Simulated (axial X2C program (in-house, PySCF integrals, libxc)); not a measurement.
**Relativistic diatomic calculation, with input and output: TeTc**

System: TeTc, single determinant with M_S = 5/2 and |Λ| = 0.
Method: M06, spin-free X2C-1e, Te dyall-cv3z, Tc dyall-cv3z (cores contracted) (axial X2C program (in-house, PySCF integrals, libxc)).

The input:
```
{"zs": [52, 43], "q": 0, "bas": ["dyall-cv3z", "dyall-cv3z"], "levels": ["PBE0", "HF", "M06"], "cc": true, "r0": 2.48, "thr": -1.0, "nmax": 90, "npts": 10, "nst": 2, "ntry": 6}
```

The line is the task of a batch: nuclear charges, charge, bases, the levels to run, a first guess of the distance and further settings. This report covers M06 without spin-orbit coupling. The log is that of the reference distance 2.468 Å.

Hardware: 1 thread of Arm Neoverse V1, 24 GiB of memory available, shared host.

The run was one of a batch that the task file lists, launched with:
```bash
python <driver script> task.json out
```

The program's output:
```
spin-free X2C-1e  M06
basis functions 274  fitting functions 1301  grid points 5799
iter        total energy     max residual
   1     -11079.360237400     3.59e-01
   2     -11079.364241615     3.01e-02
   3     -11079.369256061     9.83e-02
   4     -11079.370662753     1.48e-02
   5     -11079.370832205     8.07e-03
   6     -11079.370899484     7.23e-03
   7     -11079.370925496     4.04e-03
   8     -11079.370939586     2.42e-03
   9     -11079.370947673     2.33e-03
  10     -11079.370960907     1.11e-03
  11     -11079.370971772     3.20e-03
  12     -11079.371044061     6.22e-03
  13     -11079.371176447     1.25e-02
  14     -11079.371351741     1.43e-02
  15     -11079.371465294     5.27e-03
  16     -11079.371647799     6.73e-03
  17     -11079.371867798     6.89e-03
  18     -11079.372070106     5.28e-03
  19     -11079.372341313     1.87e-03
  20     -11079.372383042     1.17e-03
  21     -11079.372390815     2.02e-04
  22     -11079.372391639     9.15e-05
  23     -11079.372391719     7.53e-05
  24     -11079.372391737     2.38e-05
  25     -11079.372391738     2.00e-06
converged
one-electron -16189.34611722  Coulomb 4938.19399639  exact exchange -81.61926278  xc functional -226.03384590  nuclear repulsion 479.43283777
```

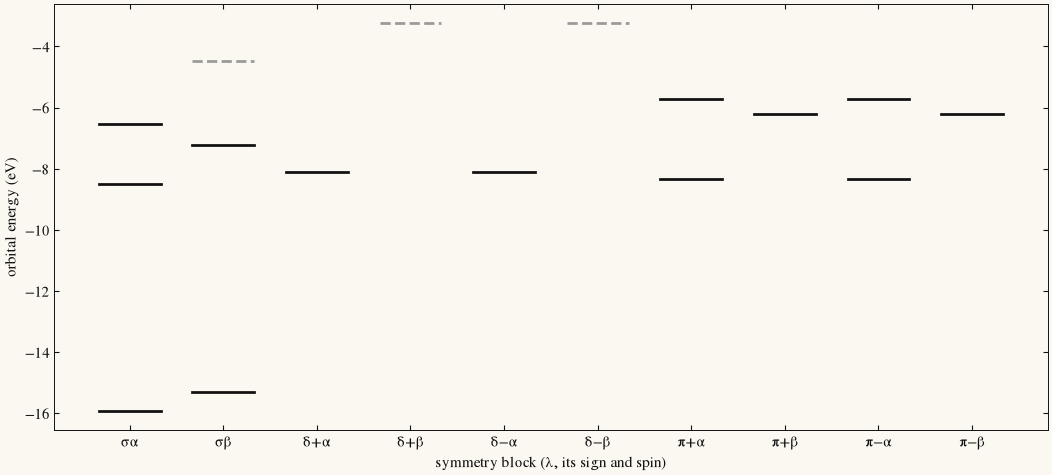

**Figure 1.** Orbital energies near the frontier at 2.47 Å, filled (solid) and empty (dashed); a label such as π−α means λ = −1 and α spin. The highest filled orbital (π+α; 68 % Te p, 17 % Tc d) lies at −5.70 eV, the lowest empty one (σβ; 46 % Tc s, 39 % Tc d) at −4.47 eV.

What the run reported:

- outcome: not converged in a step after the SCF shown
- largest ⟨S²⟩ along the curve: 8.77
- wall time: 24 s
- peak memory: 0.96 GiB

What went wrong:

The SCF whose log is shown converged, but a later step did not. The run therefore gave no full result.
